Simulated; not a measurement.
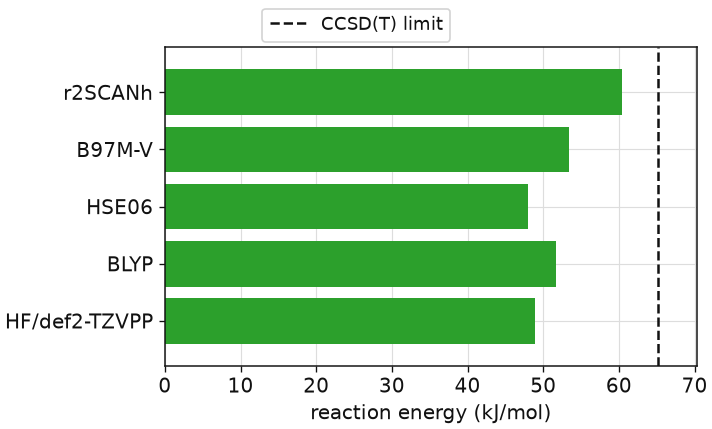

Electronic reaction energy of GaSiH₄OBr ([SiH3][O][GaH][Br]) + H₂ ([H][H]) → GaH₂Br ([GaH2][Br]) + SiH₄O (O[SiH3]) (SMILES in brackets) at several levels (functionals in def2-TZVPP unless a basis is named), isolated molecules at PBE0-D4 triple-zeta geometries, minima by their frequencies, no zero-point or thermal terms. The line is frozen-core CCSD(T) at the basis limit (MP2 extrapolated from triple and quadruple zeta, plus CCSD(T) less MP2 in a smaller set). No dispersion term is added to r2SCANh, HSE06 and BLYP.

What do zero-point energy and temperature add?

Answer. Zero-point change 13.6 kJ/mol; at 298.15 K and 1 bar the CCSD(T) limit plus thermal terms gives an enthalpy of reaction of 73.4 and a free energy of 66.6 kJ/mol (harmonic PBE0-D4 modes, ideal gas).

Give the values.

Answer.
```csv
level,kJ/mol,less CCSD(T) limit
r2SCANh,60.5,−4.6
B97M-V,53.4,−11.7
HSE06,48.0,−17.1
BLYP,51.7,−13.4
HF/def2-TZVPP,48.9,−16.2
CCSD(T) limit,65.1,0.0
```

Note: no scalar relativity up to krypton; outer-core shells are correlated without core-valence functions, which makes the correlated values less sure; one conformer of each flexible molecule.
